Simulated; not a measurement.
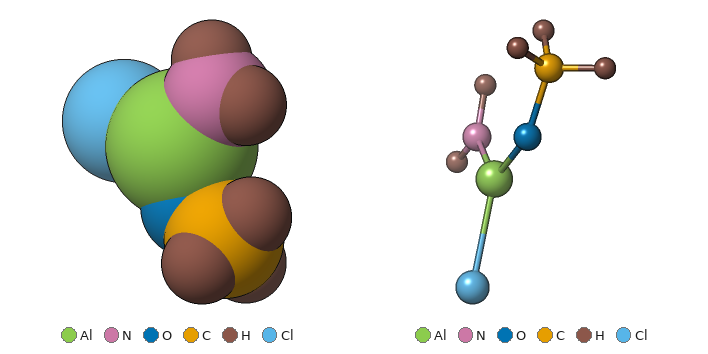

Both panels show the same species.

The geometry was computed by an optimisation with PBE0-D4/def2-TZVP.

What is the molecular formula?

CH5AlClNO, 10 atoms: 1 carbon, 5 hydrogen, 1 aluminium, 1 chlorine, 1 nitrogen and 1 oxygen.

Count the bonded pairs by element.

3 C–H, 2 N–H, 1 Al–N, 1 C–O, 1 Al–O, 1 Al–Cl. Sticks follow a distance rule.

Give the symmetry (Schoenflies symbol).

Cs.

How many atoms are distinct by symmetry?

9: 1 Al, 1 N, 1 O, 1 C, 1 H, 1 Cl, 1 H, 1 H, 2 H.

The parts below concern this one geometry. Atoms keep their numbers from picture to picture.

### Dipole moment

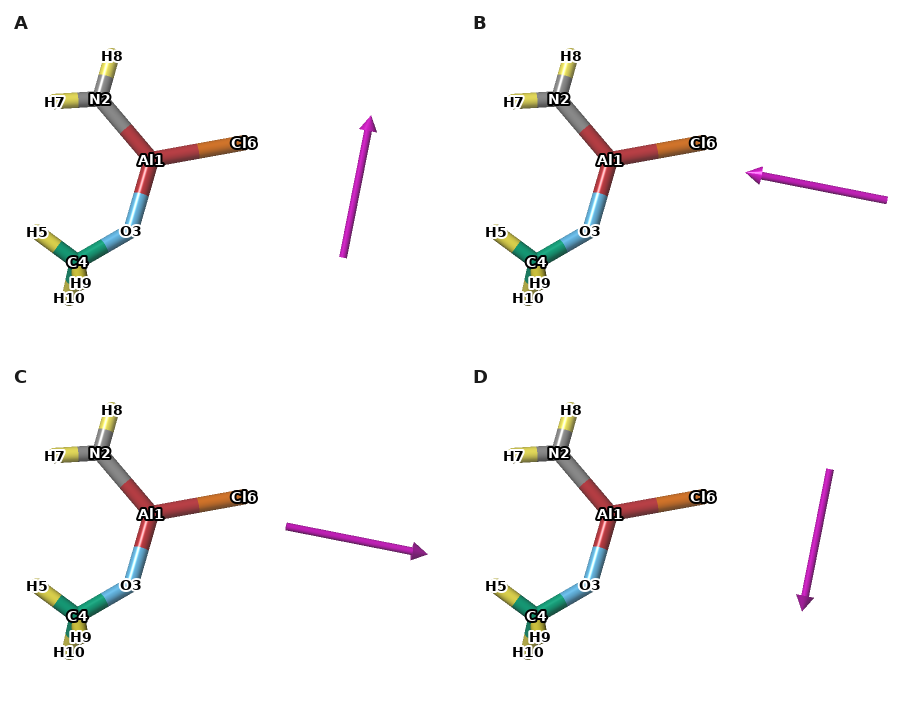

The same molecule four times, each with an arrow. Level of theory: RKS PBE0-D4/def2-TZVP.

Which arrow points along the dipole moment, from the negative to the positive end?

B. The dipole moment is 2.95 D; it points from the side of Cl6 to the side of H5, H7 (the outermost atoms at the two ends).

### Charges

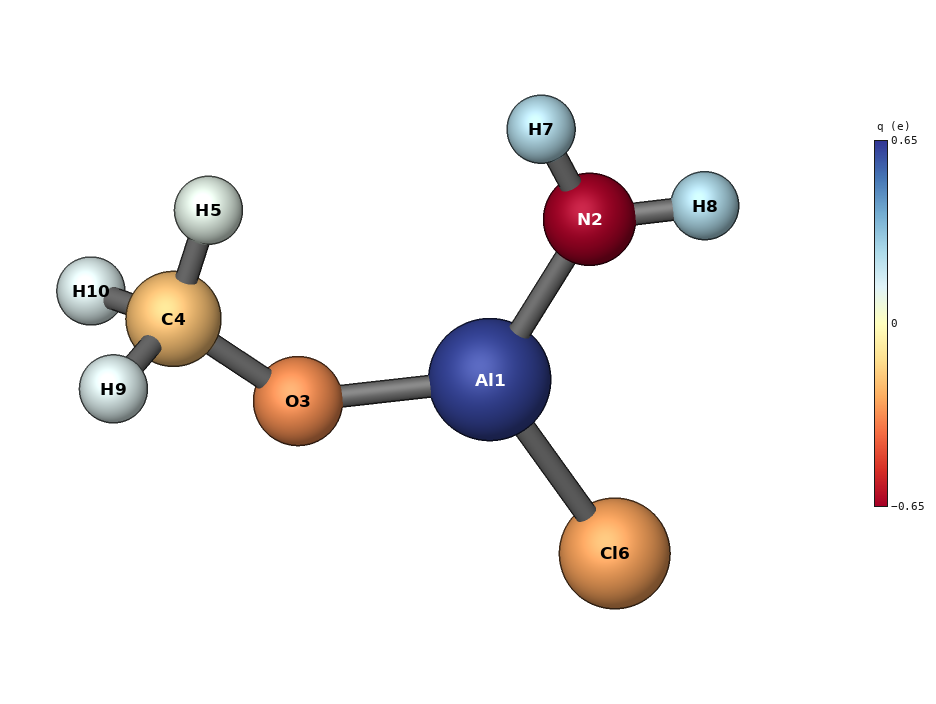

Atoms are coloured by their Mulliken charges. Method: RKS PBE0-D4/def2-TZVP.

Which atom carries the highest charge (most positive or least negative)?

Al1 (0.62 e).

And the lowest?

N2 (−0.64 e).

Give the Mulliken charges atom by atom.

```tsv
atom	value (e)
Al1	0.62
N2	−0.64
O3	−0.32
C4	−0.20
H5	0.10
Cl6	−0.28
H7	0.24
H8	0.25
H9	0.12
H10	0.12
```

### Vibrations

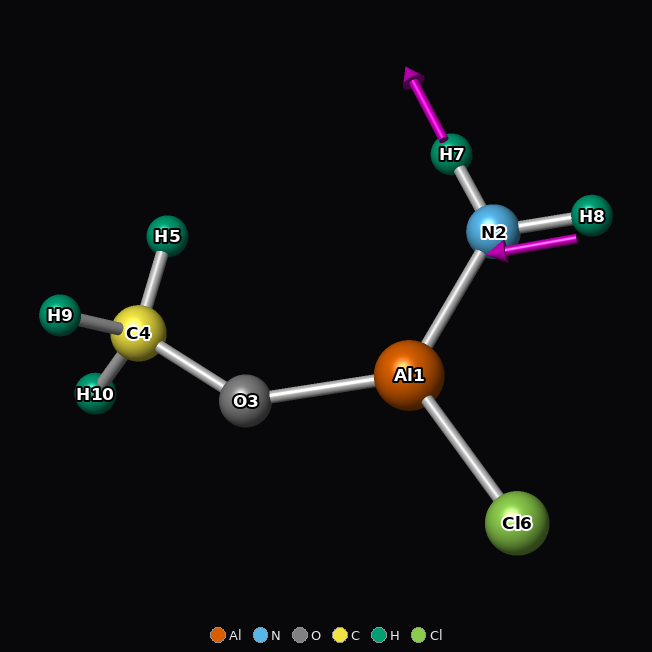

The arrows show one normal mode. Harmonic vibrations computed with RKS PBE0-D4/def2-TZVP at a stationary point of the same level.

Describe the motion.

Mostly out-of-phase stretching of 2 N–H bonds.

At what wavenumber does it lie?

3711 cm⁻¹; it is mode 24 of 24 counted from the lowest.

Mulliken values depend strongly on the basis set and can even reverse the polarity of a bond.

Wall times with 10 atoms in the input: PBE0-D4/def2-TZVP vibrational analysis, 2.5 min; PBE0-D4/def2-TZVP, 2.6 min. They ran on 4 threads of Arm Neoverse V1. Launch command: `dft run in.yaml --threads 4 --pin off --events-out ev --progress --plain --max-ram 9574MiB`. Each time covers all that its run computed. The hosts were shared with other jobs. The program was a development build.
